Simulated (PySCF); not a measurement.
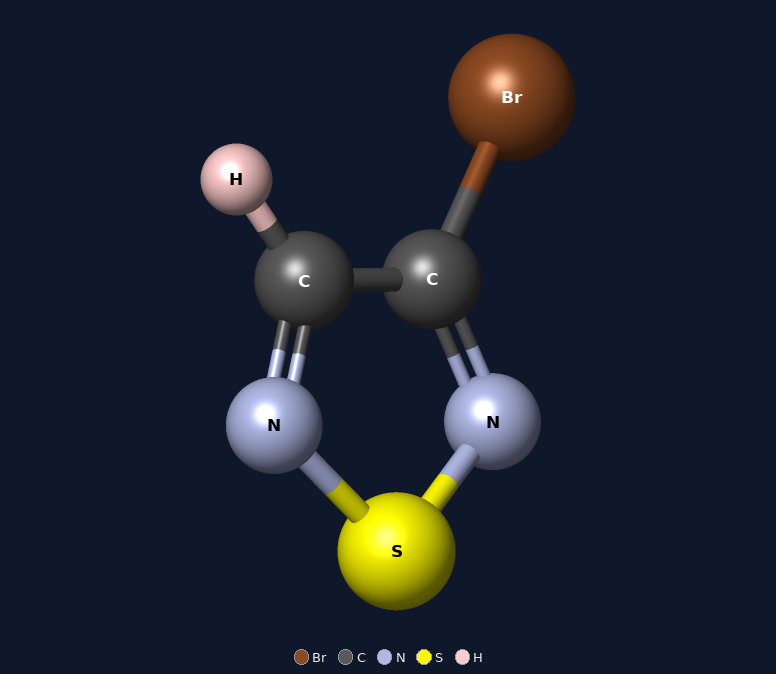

The picture shows a molecular structure as a ball-and-stick model. Double and triple bonds are drawn as two and three sticks.

Computed geometry: GFN2-xTB optimisation. No frequency run is at hand to confirm it as a minimum.

Describe the molecule.

It has 7 atoms: 2 carbon, 1 hydrogen, 1 bromine, 2 nitrogen and 1 sulfur (C₂HBrN₂S). Its SMILES string is `Brc1cnsn1`. Independent rings (smallest set): 1 of 5 members, 1 of them aromatic. Among its groups: C–Br bond. The point group is Cs. All atoms lie on one plane. Coordination: 2 C trigonal planar; 2 N bent; 1 S bent.

More results for the same structure follow; atom numbers are the same in all pictures, views and colours differ.

Dipole moment

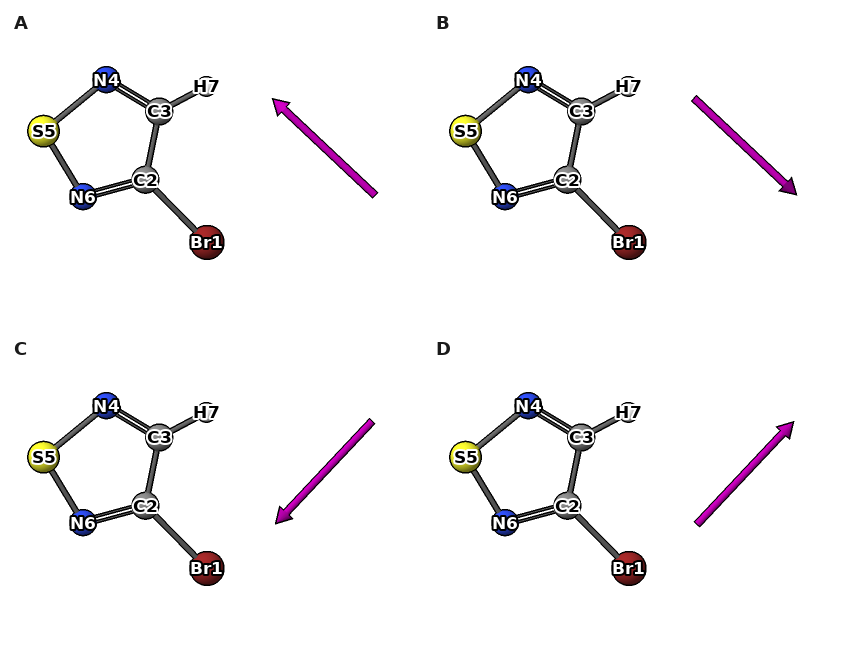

The same molecule four times, each with an arrow. No frequency run is at hand to confirm it as a minimum. Properties computed with CAM-B3LYP/def2-SVPD, gas phase (PySCF 2.14.0).

Which arrow points along the dipole moment, from the negative to the positive end?

D. The dipole moment is 0.75 D; it points from the side of N6 to the side of H7 (the outermost atoms at the two ends).

Polarisability

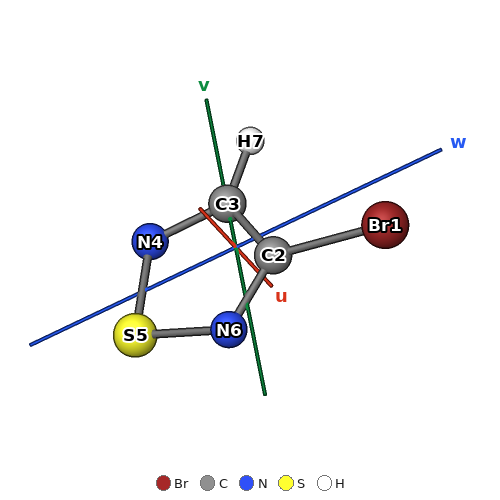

The lines u, v and w are the principal axes of the static dipole polarisability. No frequency run is at hand to confirm it as a minimum. Level of theory: CAM-B3LYP/def2-SVPD (PySCF 2.14.0).

Along which axis is the molecule most polarisable, and along which least?

Most along w (in the molecular plane, nearly parallel to the C3–N4 bond), least along u (normal to the molecular plane).

Give the three principal values.

u 48.3, v 67.5, w 104.3 bohr³; mean 73.4, anisotropy 49.3 bohr³.

Excitation

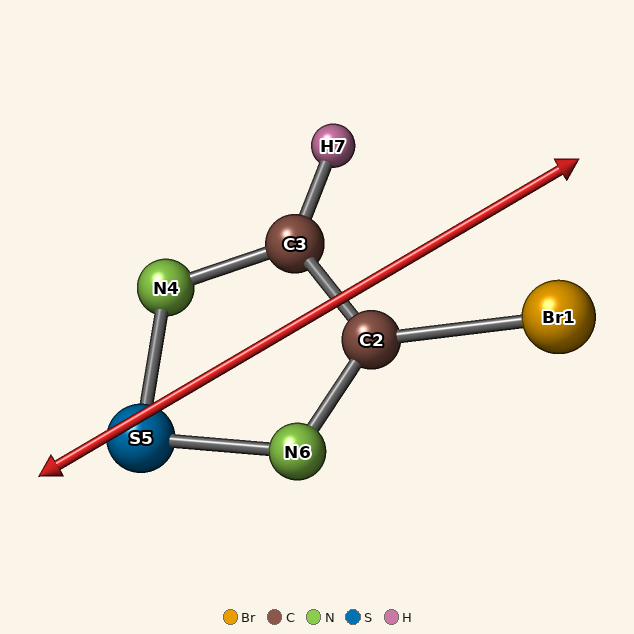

The double arrow shows the direction of the transition dipole to excited singlet state 2 (its length means nothing). No frequency run is at hand to confirm it as a minimum. Level of theory: TDDFT CAM-B3LYP/def2-SVPD, vertical, gas phase, core orbitals frozen in the response (PySCF 2.14.0).

How is the transition polarised?

In the molecular plane, close to the long direction Br1···S5.

Give its energy, strength and character.

5.30 eV (234 nm), oscillator strength 0.18, mainly HOMO → LUMO (weight 0.95); transition dipole 3.01 D.

The geometry is semi-empirical. Around Br such bond lengths and angles can be off by a tenth of an ångström or more and by several degrees, and values that hang on the shape move with them.

The TDDFT CAM-B3LYP/def2-SVPD run behind this (7 atoms in its input) took 23 s (wall time) on one thread (processor not recorded).
